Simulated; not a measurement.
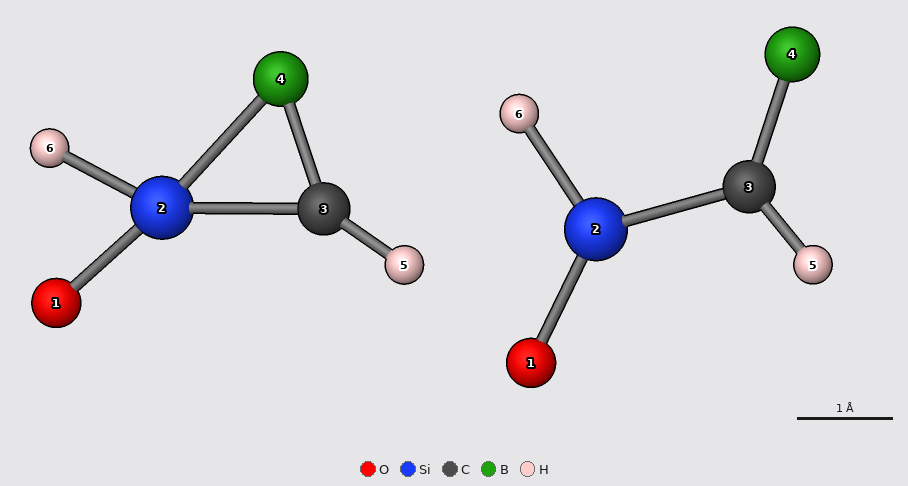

Two geometries of CH₂BOSi (charge −1), drawn at one scale. One is the start of a relaxation, the other its converged end. The picture is a ball-and-stick view, seen at a tilt.

These are results of RKS BLYP-D4/def2-SVP, not measurements. Set-up: no spin polarisation; force threshold 0.02 eV/Å; at most 50 steps.

Question: Which geometry has the lower energy?

Answer: The right one is the relaxed one. The run was meant to prepare an end point of a later path (hydrogen shift) calculation, from a guessed geometry; whether the relaxed structure still is that end point isn't judged here. Over 12 geometry steps the energy falls by 73.1 kcal/mol. The largest force component goes from 4.8 to 0.015 eV/Å. B4 moves most after the best rigid fit: 0.70 Å. By element the largest moves are B 0.70 Å, O 0.68 Å, H 0.52 Å, C 0.41 Å, Si 0.32 Å. Among the contacts that change: Si2–B4 1.890 → 2.861 Å, Si2–H6 1.440 → 1.517 Å, Si2–C3 1.838 → 1.788 Å, O1–Si2 1.548 → 1.575 Å. Bonds break: Si2–B4 (1.89 → 2.86 Å). Among the angles between lasting bonds that change: Si2–C3–B4 68.7° → 122.6°, O1–Si2–H6 66.3° → 117.0°, C3–Si2–H6 154.5° → 112.0°. The run took 25 s on 1 thread of Arm Neoverse V2 (shared host), peak memory 0.15 GiB.

Limits of the set-up: the basis has no diffuse functions, which an anion needs.
